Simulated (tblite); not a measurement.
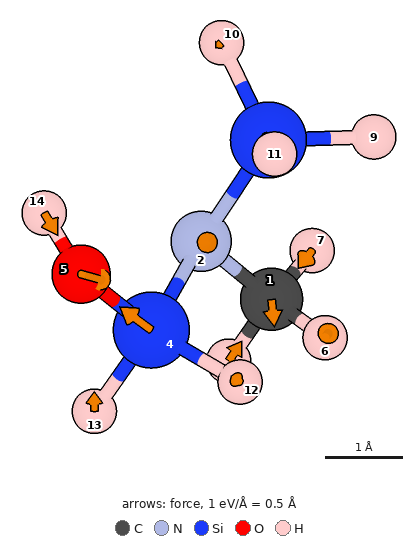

Starting geometry of CH$_{9}$NOSi$_{2}$ with the computed forces as orange arrows. Style: ball-and-stick. Shown from a free direction.

Level of theory: GFN2-xTB geometry optimisation, gas phase (tblite). 

> What follows when this structure is relaxed?

It isn't relaxed: the largest force vector, on the O atom, is 1.80 eV/Å. The final displacements have little in common with the starting forces (cosine between the two patterns 0.21). An H atom moves most after the best rigid fit: 1.17 Å. By element the largest moves are H 1.17 Å, N 0.46 Å, O 0.32 Å, Si 0.21 Å, C 0.11 Å. Some distances before and after: O–Si 1.695 → 1.619 Å, N–Si 1.795 → 1.739 Å, N–Si 1.779 → 1.734 Å, C–H 1.116 → 1.094 Å. Among the angles between lasting bonds that change: Si–N–Si 111.9° → 126.0°, C–N–Si 105.8° → 115.7°, O–Si–H 110.3° → 101.4°. The energy falls by 16.9 kcal/mol in 152 geometry steps.

The GFN2-xTB geometry optimisation behind this (14 atoms in its input) took 0.66 s on one thread of Arm Neoverse V2, with a peak memory of 0.18 GiB. The host was shared with other jobs, which can slow a run.
